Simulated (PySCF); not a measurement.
**Run report: C3H10Ge2O, NMR shielding calculation**

C3H10Ge2O, SMILES [GeH3][O][GeH2][CH]1CC1, computed with GIAO PBE0/pcSseg-1 NMR shielding, non-relativistic, gas phase (PySCF 2.14.0).

The geometry comes from this level: GFN2-xTB, MD frame at 1000 fs, 300 K. It belongs to a series of runs on one base structure; here: MD frame at 1000 fs, 300 K. Figures and captions count atoms from 1; the log counts them from 0 in places.

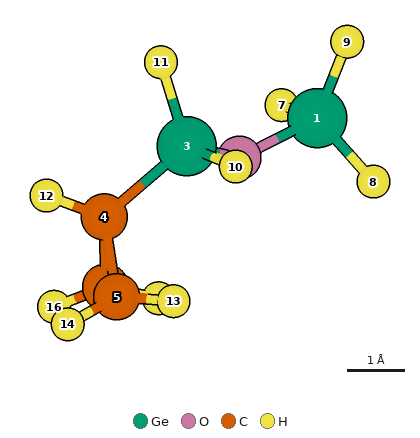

The input geometry (ball-and-stick view, seen at a tilt; atoms are numbered from 1 in the order of the input). Sticks mark near contacts. Bond lengths as drawn: C–C 1.48 to 1.56 Å, C–Ge 1.91 Å, C–H 1.07 to 1.18 Å, Ge–H 1.50 to 1.60 Å and Ge–O 1.79 to 1.80 Å.

Input file
```
{"job": {"kind": "nmr", "xc": "PBE0", "basis": "pcSseg-1", "pop": false}, "charge": 0, "multiplicity": 1}
Ge     2.952300     0.118700     0.888900
O      1.234500    -0.156200     0.451100
Ge    -0.194300     0.660900    -0.282000
C     -1.487000    -0.742900    -0.438200
C     -2.508200    -0.868000     0.731700
C     -1.547100    -1.954200     0.414500
H      3.704300    -1.130300     0.223400
H      2.821000     0.125500     2.379500
H      3.481700     1.501400     0.341900
H     -0.744900     1.796200     0.631700
H      0.131400     1.379500    -1.630900
H     -2.005200    -0.842200    -1.409600
H     -2.248000    -0.186600     1.508200
H     -3.660400    -1.009000     0.493500
H     -0.752600    -2.055700     1.187100
H     -1.880000    -2.899600    -0.002800
```

The first line tells a small driver script what to run in PySCF; the rest is the geometry in Å.

Launched with:
```bash
OMP_NUM_THREADS=1 python <driver script> task.json out
```

The program's output
```
coarse grid: 60272 points
cycle   1  E = -4348.1037332268  dE = -8.379e-01  |g| = 1.477e+00  |ddm| = 3.721e+00
cycle   2  E = -4347.4610390956  dE =  6.427e-01  |g| = 2.262e+00  |ddm| = 2.347e+00
cycle   3  E = -4348.2724159575  dE = -8.114e-01  |g| = 5.492e-01  |ddm| = 2.014e+00
cycle   4  E = -4348.3262633034  dE = -5.385e-02  |g| = 9.709e-02  |ddm| = 3.952e-01
cycle   5  E = -4348.3272176974  dE = -9.544e-04  |g| = 2.064e-02  |ddm| = 7.509e-02
cycle   6  E = -4348.3273044513  dE = -8.675e-05  |g| = 9.241e-03  |ddm| = 2.560e-02
cycle   7  E = -4348.3273233022  dE = -1.885e-05  |g| = 1.044e-03  |ddm| = 7.758e-03
cycle   8  E = -4348.3273235431  dE = -2.409e-07  |g| = 4.859e-04  |ddm| = 1.472e-03
final grid: 124632 points
cycle   9  E = -4348.3273479156  dE = -3.124e-08  |g| = 6.838e-04  |ddm| = 2.298e-03
cycle  10  E = -4348.3273477897  dE =  1.259e-07  |g| = 1.011e-03  |ddm| = 1.339e-03
cycle  11  E = -4348.3273480257  dE = -2.359e-07  |g| = 9.727e-05  |ddm| = 7.898e-04
cycle  12  E = -4348.3273480273  dE = -1.636e-09  |g| = 1.407e-05  |ddm| = 7.043e-05
cycle  13  E = -4348.3273480273  dE = -2.547e-11  |g| = 5.812e-06  |ddm| = 1.747e-05
```

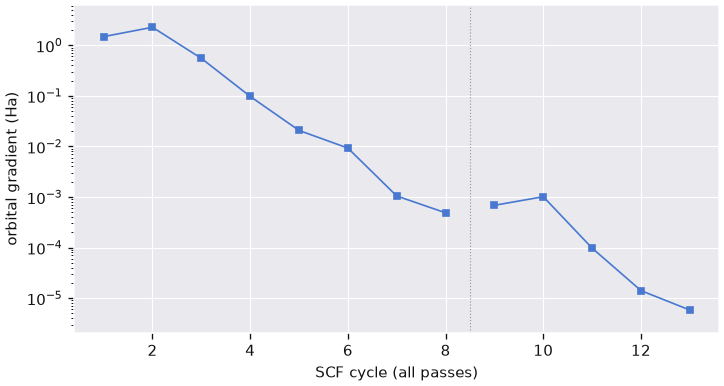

Convergence of the self-consistent field: orbital gradient against the SCF cycle. The dotted line marks the change from a coarse to the final integration grid. The first 8 cycles use a coarse grid, the final grid takes over at cycle 9, and the field converges after 13 cycles in all.

```
converged SCF energy = -4348.3273480273

GIAO shielding tensors (ppm)
atom      isotropic    diamagn.    paramagn.     s11        s22        s33       span
  0 Ge    1394.450    2755.907   -1361.457   1286.699   1294.670   1601.981    315.281
  1 O      345.296     410.688     -65.392    272.547    356.009    407.332    134.785
  2 Ge    1327.201    2755.522   -1428.322   1202.548   1288.988   1490.066    287.518
  3 C      185.650     252.227     -66.578    145.380    176.149    235.421     90.041
  4 C      171.570     257.443     -85.873    138.959    161.989    213.762     74.803
  5 C      176.802     251.953     -75.151    152.750    177.516    200.141     47.392
  6 H       25.150      26.704      -1.555     18.743     21.892     34.814     16.071
  7 H       26.263      28.465      -2.202     18.673     23.058     37.058     18.385
  8 H       25.563      27.087      -1.523     19.147     22.278     35.265     16.118
  9 H       26.133      29.491      -3.358     19.511     22.401     36.487     16.976
 10 H       25.675      28.946      -3.271     19.305     21.356     36.364     17.059
 11 H       31.114      31.361      -0.247     23.144     27.413     42.785     19.640
 12 H       31.646      33.027      -1.381     24.339     31.158     39.441     15.101
 13 H       28.460      27.962       0.497     22.852     24.381     38.147     15.295
 14 H       29.688      31.173      -1.485     23.205     27.998     37.860     14.655
 15 H       30.304      29.868       0.436     24.799     25.605     40.508     15.709
```

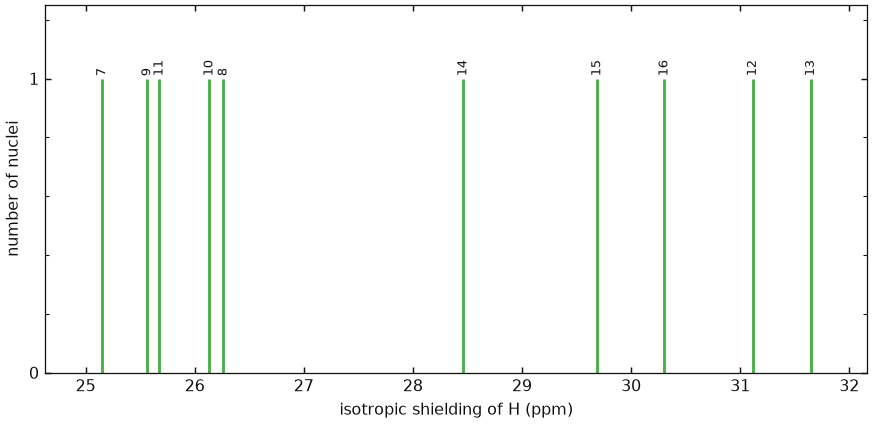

Isotropic shieldings of the hydrogen nuclei in this fixed geometry, labelled by atom number; shielding grows to the right, so chemical shift grows to the left. The least shielded is H7 (25.1 ppm), the most shielded H13 (31.6 ppm).

Results in brief

- outcome: converged
- total energy: −4348.327348 hartree
- HOMO: −7.76 eV
- LUMO: −0.09 eV
- dipole moment: 0.21 D
- isotropic shielding, Ge: 1327.2 to 1394.5 ppm
- isotropic shielding, O: 345.3 ppm
- isotropic shielding, C: 171.6 to 185.6 ppm
- isotropic shielding, H: 25.1 to 31.6 ppm
- hardware: 1 CPU thread, shared host
- wall time: 85 s
- peak memory: 1 GiB

Spin–orbit coupling is left out, which matters for the heavy atoms.

Hardware used: one thread of Intel Xeon at 2.5 GHz. The machine was shared with other jobs.
